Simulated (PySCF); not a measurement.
C₇H₁₃NSi

Input

```
{"job": {"kind": "nmr", "xc": "PBE0", "basis": "pcSseg-1"}, "charge": 0, "multiplicity": 1}
C      0.256592    -1.998292     0.065823
C      0.772292    -0.774212     0.000874
Si    -0.328545     0.727068    -0.327957
N     -1.729145     0.086614    -1.083352
C     -2.945923     0.007847    -0.817888
C     -3.659546     0.514247     0.391603
C      2.219793    -0.583660     0.212513
C      3.023953     0.318340    -0.686994
C      2.786933     0.707740     0.733806
H      0.862379    -2.870036     0.270087
H     -0.791829    -2.179461    -0.097971
H     -0.476137     1.483523     0.932723
H      0.177975     1.629336    -1.364710
H     -3.589561    -0.490415    -1.549015
H     -4.158164    -0.314303     0.892899
H     -2.965438     0.991563     1.076213
H     -4.425831     1.226791     0.089269
H      2.729908    -1.486380     0.536833
H      2.500016     0.859397    -1.458268
H      4.011399    -0.008980    -0.977319
H      3.612036     0.652070     1.428744
H      2.106434     1.520587     0.929670
```

Launched as:

```sh
OMP_NUM_THREADS=1 python probes_run.py task.json out
```

Geometry: GFN2-xTB.

All numbers below come from PySCF 2.14.0, PBE0/pcSseg-1, SCF density, gas phase, non-relativistic.

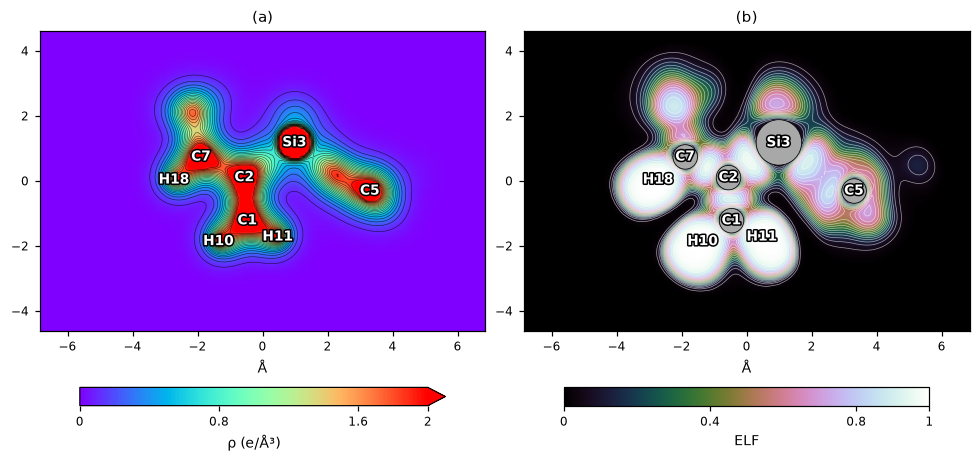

Figure 1. (a) total electron density; (b) electron localisation function on the plane of atoms C2, C1 and H10. Grey discs cover the atomic cores in the ELF map.

What do the fields say about this system?

Answer.
- Atoms in the plane: C, Si and H.
- C–C (1.33 Å): the density is about 2.3 e/Å³ at the midpoint; the ELF peaks at about 0.95 between the atoms: a short, multiple covalent bond.
- C–Si (1.89 Å): ρ is about 0.94 e/Å³ halfway; the ELF peaks at about 0.95 between the atoms: localised, covalent bonding.
- C–H (1.08 Å): ρ at the midpoint is about 2 e/Å³; the ELF climbs to about 1 towards the hydrogen, as it does in any bond to H; an ordinary covalent bond to hydrogen.
- C–C (1.48 Å): the density is about 1.8 e/Å³ at the midpoint; the ELF peaks at about 0.95 between the atoms: a covalent bond.

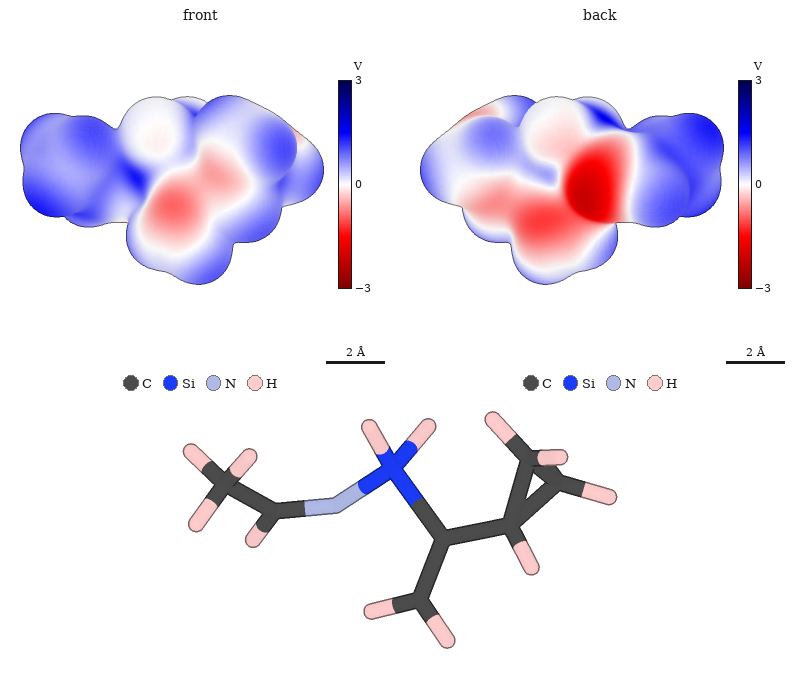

Figure 2. The molecular electrostatic potential painted on the density surface at 0.004 e/bohr³, seen from the front and from behind; red is negative and blue positive. The bare structure is drawn below in the same view.

Describe the electrostatic potential map.

Answer. The most negative region (about −2.0 V, or −46 kcal/mol for a unit charge) lies over N4, the most positive (about +1.3 V, or +30 kcal/mol for a unit charge) over Si3, H15 and H17. N4 is a likely acceptor of a hydrogen bond.

How polar is the molecule by this calculation?

Answer. Its dipole moment is 1.67 D.

Time and hardware: the PBE0/pcSseg-1 NMR shielding run behind this (22 atoms in its input) took 2.4 min of wall time on one thread of Intel Xeon at 2.5 GHz, with a peak memory of 1.1 GiB. The host was shared with other jobs.
